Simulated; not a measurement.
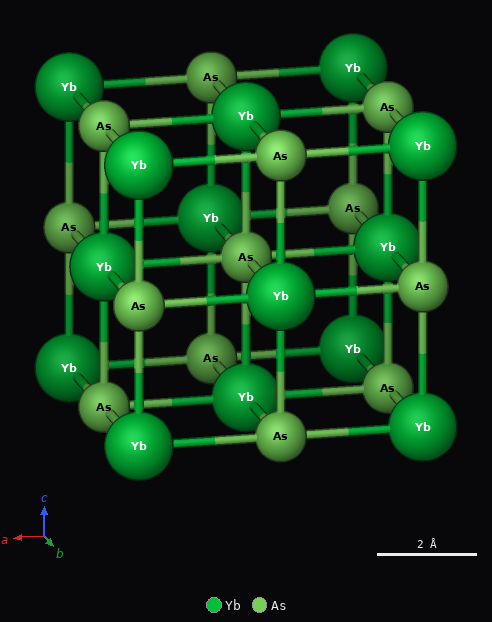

The input geometry (ball-and-stick view of the cell 4 times as large as that of the calculation, set on its symmetry axes, seen at an oblique angle).

**Single-point calculation of YbAs**

System: YbAs (2 atoms in the cell).
Method: DFT PBE, scalar-relativistic, plane waves, PAW, no spin polarisation.

The structure was made by a generator, so it may or may not be a known phase.

## What the program printed
```
Engine: dft, aarch64-unknown-linux-gnu
Pseudopotentials: kind: paw
Pseudopotential: Yb, paw, valence charge 24, recommended cutoff 420 eV (normal), Yb.paw
Pseudopotential: As, paw, valence charge 15, recommended cutoff 420 eV (normal), As.paw
Functional definition: PBE
  parameter kappa = 0.804
  parameter beta = 0.06672455060314922
  exchange = pbe_x(kappa = kappa, mu = beta*pi^2/3)
  correlation = pbe_c(beta = beta)
Crystal: 2 atoms, lattice volume = 51.862 Å³
Basis set: ecut = 420 eV, 965 PW (Γ), exchange–correlation on 60×60×60 points (8 copies of the dense FFT grid, shifted against one another)
Bands: 24, of which v1, the nominal top of the filled ones, is band 20 counted from 1 (19 counted from 0)
Symmetry: 48 space group operations
Space group: Fm-3m (ITA 225), of the structure as read, at distance tolerance 3.7e-5 Å
k-points: 145 of 4096
Non-local potential: Yb, projectors of the file, l = 0: 3, l = 1: 2, l = 2: 2, l = 3: 3
Non-local potential: As, projectors of the file, l = 0: 2, l = 1: 2, l = 2: 3, l = 3: 1
PAW form: soft (Blöchl's): semilocal exchange-correlation on the pseudo side does not see the compensation charge
PAW one-centre angular grid: Yb, 590 points (default); XC on 64 Gauss nodes
PAW one-centre angular grid: As, 590 points (default); XC on 64 Gauss nodes
Initial density: superposition of atomic densities (neutral atoms: chi_scale 0, normalization atom), corrected by the library's trained network
Initial wavefunctions: pseudopotential atomic-orbital guess
Functional: x = pbe(κ = 0.804, μ = 0.2195149727645171), c = pbe(β = 0.06672455060314922)
SCF iter   1: F=—  HF=-18653.401967 eV  |F-HF|=—  |Δ(HF+E_count)|=         —  Δρ=6.14e-3  dr2=2.03e-2  ethr=1.77e-3  ⟨swp⟩=5.3  Hψ=14315  notcnv=0
preconditioner: auto → Kerker (q_TF=auto, 2.602 Å⁻¹)  [metal: Δε(μ)=0.021 eV  Ē_g=10.660 eV  σ=0.100 eV  W_gap=0.12  n_scr=14 (ndim 8)  ℏωp=26.8 eV  f_vac=0.001  D(μ)=3.07/eV (n_scr^D=26)]
SCF iter   2: F=—  HF=-18653.399079 eV  |F-HF|=—  |Δ(HF+E_count)|=   2.89e-3  Δρ=3.25e-3  dr2=6.23e-3  ethr=5.21e-5  ⟨swp⟩=2.0  Hψ=7538  notcnv=0  defer=4
SCF iter   3: F=—  HF=-18653.398411 eV  |F-HF|=—  |Δ(HF+E_count)|=   6.68e-4  Δρ=4.99e-4  dr2=2.59e-4  ethr=1.60e-5  ⟨swp⟩=1.0  Hψ=3475  notcnv=0  defer=4
SCF iter   4: F=—  HF=-18653.398447 eV  |F-HF|=—  |Δ(HF+E_count)|=   3.62e-5  Δρ=2.18e-4  dr2=2.37e-5  ethr=6.64e-7  ⟨swp⟩=2.0  Hψ=5178  notcnv=0  defer=4
SCF iter   5: F=—  HF=-18653.398445 eV  |F-HF|=—  |Δ(HF+E_count)|=   2.63e-6  Δρ=6.69e-5  dr2=4.10e-6  ethr=6.07e-8  ⟨swp⟩=2.1  Hψ=6183  notcnv=0  defer=4
SCF iter   6: F=—  HF=-18653.398445 eV  |F-HF|=—  |Δ(HF+E_count)|=   1.37e-7  Δρ=3.25e-5  dr2=8.07e-7  ethr=1.05e-8  ⟨swp⟩=2.3  Hψ=6302  notcnv=0  defer=4
SCF iter   7: F=—  HF=-18653.398444 eV  |F-HF|=—  |Δ(HF+E_count)|=   4.90e-7  Δρ=1.51e-5  dr2=1.72e-7  ethr=2.07e-9  ⟨swp⟩=2.3  Hψ=6286  notcnv=0  defer=4
SCF iter   8: F=-18653.398444 eV  HF=-18653.398444 eV  |F-HF|=2.64e-8  |Δ(HF+E_count)|=   5.63e-8  Δρ=7.34e-6  dr2=5.14e-8  ethr=2.56e-10  ⟨swp⟩=10.9  Hψ=29182  notcnv=0
SCF 1 converged in 8 iterations: F = -18653.398444 eV  dr2 = 5.14e-8
  greatest PAW one-centre occupation: 0.999 electrons in one spin orbital (limit 2), on the As atom at site 1 (counted from 0), in its partial waves of l = 2
```

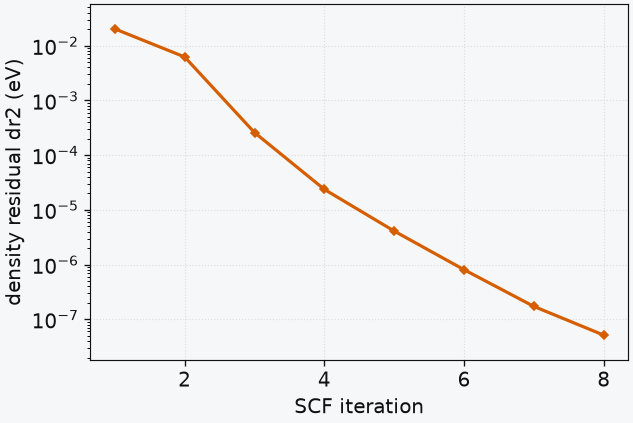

Convergence of the self-consistent field: density residual dr2 against the SCF iteration. The residual falls at every step.

```
SCF converged after 8 iterations
Free energy (F): -18653.398444 eV
Harris-Foulkes:  -18653.398444 eV  (|F-HF|=2.64e-8)
Internal energy: -18653.381733 eV  (E = F + TS)
E sigma→0 (E₀):  -18653.390089 eV
Entropy (-TS):   -0.016711 eV (-8.356 meV/atom)
Fermi energy:    10.633227 eV
--- Per-component energies (eV) ---
  E_band       = -200.105485
  E_kinetic    = 462.587580
  E_local      = -7662.410439  (includes V_loc(G=0)·N_el)
  E_nonlocal   = -136.797685
  E_hartree    = 3529.327830
  E_xc         = -245.650465
  E_vxc        = -286.723800  (∫ρ·V_xc dr)
  E_paw        = -9179.548160  (= ΣΔE_a)
  E_vpaw       = 364.572411  (= ΣTr[D̂ρ^β])
  E_aug_tail   = 0.000010  (compensation charges beyond the density's cutoff)
  E_ewald      = -5420.890404
  E_smearing   = -0.016711  (= −TS)
  E_closure    = 0.000000  (closes the sum)
  Σ components = -18653.398444   (vs F -18653.398444, Δ=0.00e0)
--- Forces (eV/Å), atoms counted from 1 ---
  atom   1  Yb    -0.00000000     0.00000000    -0.00000000
  atom   2  As     0.00000000    -0.00000000     0.00000000
  max |Σ_I F_I| component: 7.23e-31 eV/Å
--- Stress (GPa, compression-positive) ---
       -2.977625      -0.000000       0.000000
        0.000000      -2.977625      -0.000000
        0.000000      -0.000000      -2.977625
  P = ⅓ Tr σ = -2.9776 GPa (-29.776 kbar)
--- Band table (eV; the first three rows and the last of 145) ---
  k-point 0: bands = ["-40.4859", "-23.4406", "-23.4406", "-23.4298", "-23.4298", "-23.4298", "-12.6714", "-12.6714", "-12.6714", "0.2777", "10.0006", "10.0006", "10.0006", "10.3091", "10.3271", "10.3271", "10.3271", "11.9683", "11.9683", "11.9683", "13.6360", "13.6360", "13.6360", "14.0449"]
  k-point 1: bands = ["-40.4858", "-23.4406", "-23.4406", "-23.4298", "-23.4298", "-23.4298", "-12.6761", "-12.6717", "-12.6717", "0.3169", "9.9582", "9.9975", "9.9975", "10.3098", "10.3249", "10.3249", "10.3272", "11.5714", "11.8013", "11.8013", "13.7005", "13.7280", "13.7280", "14.4432"]
  k-point 2: bands = ["-40.4855", "-23.4406", "-23.4406", "-23.4298", "-23.4297", "-23.4297", "-12.6895", "-12.6726", "-12.6726", "0.4314", "9.7738", "9.9872", "9.9872", "10.3117", "10.3187", "10.3187", "10.3274", "10.9292", "11.4398", "11.4398", "13.7332", "13.9418", "13.9418", "15.2694"]
  k-point 144: bands = ["-40.4822", "-23.4407", "-23.4402", "-23.4295", "-23.4295", "-23.4288", "-12.7407", "-12.7407", "-12.7133", "1.4719", "8.9328", "8.9597", "8.9597", "10.2626", "10.2626", "10.2789", "10.2943", "10.2943", "10.3626", "10.3998", "14.8519", "14.8519", "15.1228", "17.0764"]
```

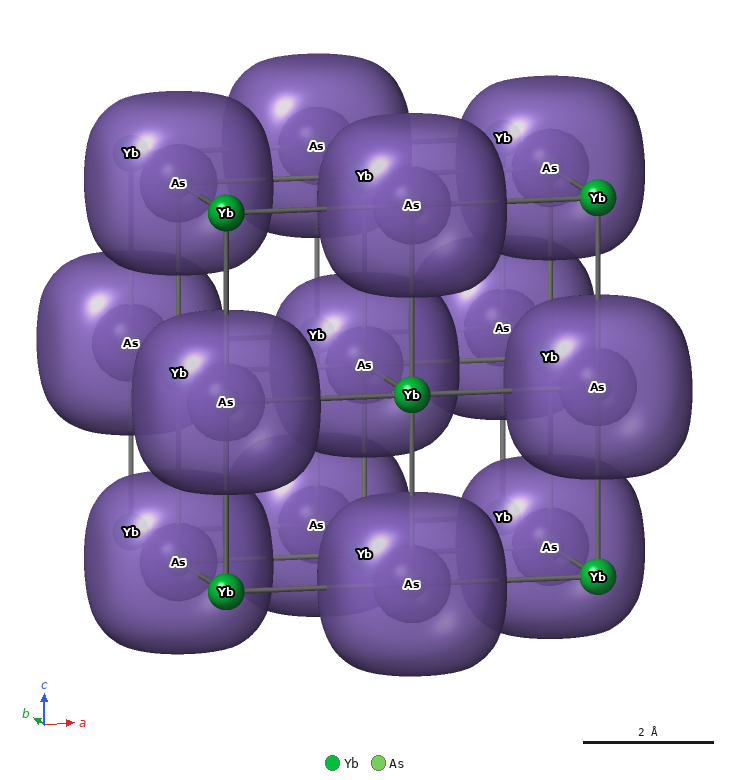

Isosurface of the electron localisation function at 0.5 (purple), seen slightly off an axis. Core shells and regions of very low density are left out. Sticks mark near contacts. The outline is the cell set on symmetry axes. Profiles from the grid: Yb–As (2.96 Å): the ELF is about 0.30 at the midpoint (no shared pair; the contact is polar). In a PAW calculation such maps are meaningful between the atoms, not at the nuclei.

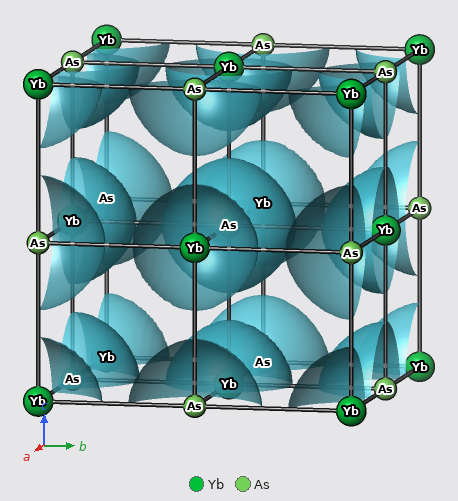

Isosurface of the valence charge density (pseudo) at 0.3 e/Å³ (cyan), seen slightly off an axis. Sticks mark near contacts. The outline is the cell set on symmetry axes. At this value the density breaks into separate islands; it holds about 90 % of the electrons treated as valence (semicore included). It is pinched off along the Yb–As (2.96 Å) contacts. On the grid the lowest density along these lines, outside the cores, is 0.21 e/Å³ (Yb–As, 2.96 Å).

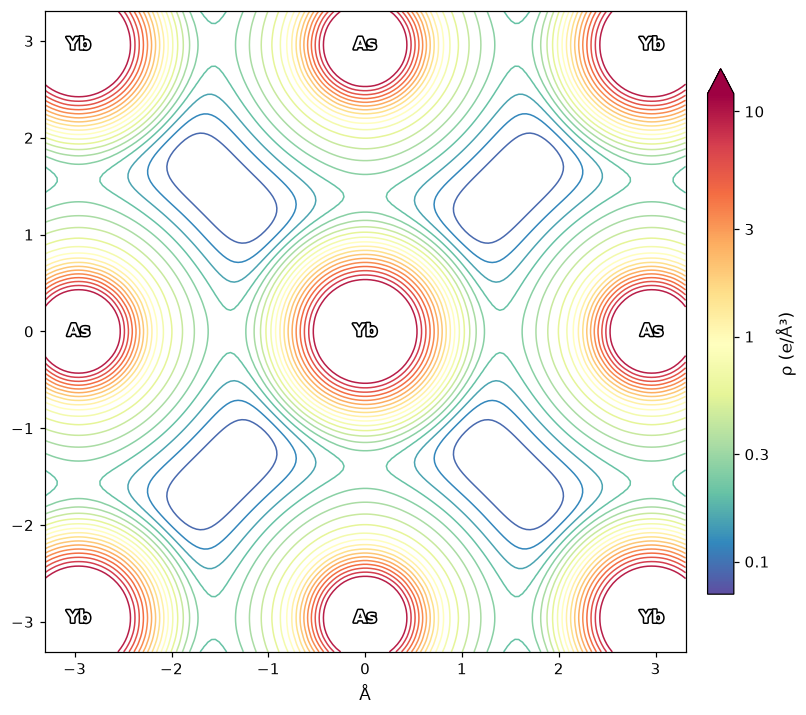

Valence charge density (pseudo) on the (100) plane of the conventional cell. The section cuts through Yb and As sites. Yb–As (2.96 Å): ρ at the midpoint is about 0.22 e/Å³. Away from the nuclei the density in this plane falls to 0.07 e/Å³ at its lowest.

This output came from the following input.

## Input file
```yaml
crystal:
  lattice:
    - [0.0, 2.9598644662, 2.9598644662]
    - [2.9598644662, 0.0, 2.9598644662]
    - [2.9598644662, 2.9598644662, 0.0]
  atoms:
    - { symbol: Yb, position: [0.0, 0.0, 0.0] }
    - { symbol: As, position: [0.5, 0.5, 0.5] }
basis:
  ecutwfc: 420
kpoints:
  mp_grid: { grid: [16, 16, 16] }
hamiltonian:
  xc: pbe
scf:
  occupations: { method: gaussian, width: 0.1 }
output:
  forces: true
  stress: true
  eigenvalues: true
  write_density: true
  write_potential: true
  elf: true
  volumetric_format: npy
```

Command:
```bash
dft run input.yaml --threads 1 --pin off --max-ram 2560MiB --backend cpu --events-out ev --progress --plain --runs-dir out
```

## Key numbers

- outcome: converged
- space group (tolerance 0.01 Å): Fm-3m (225)
- electrons treated: 39
- free energy: −18653.3984 eV
- Fermi energy: 10.633 eV
- gap on the k-point mesh: none (metallic)
- pressure: −2.98 GPa
- largest force (length of the vector): under 0.001 eV/Å
- hardware: 1 thread of Arm Neoverse V1, 24 GiB of memory available, shared host
- wall time: 13 s
- peak memory: 0.42 GiB
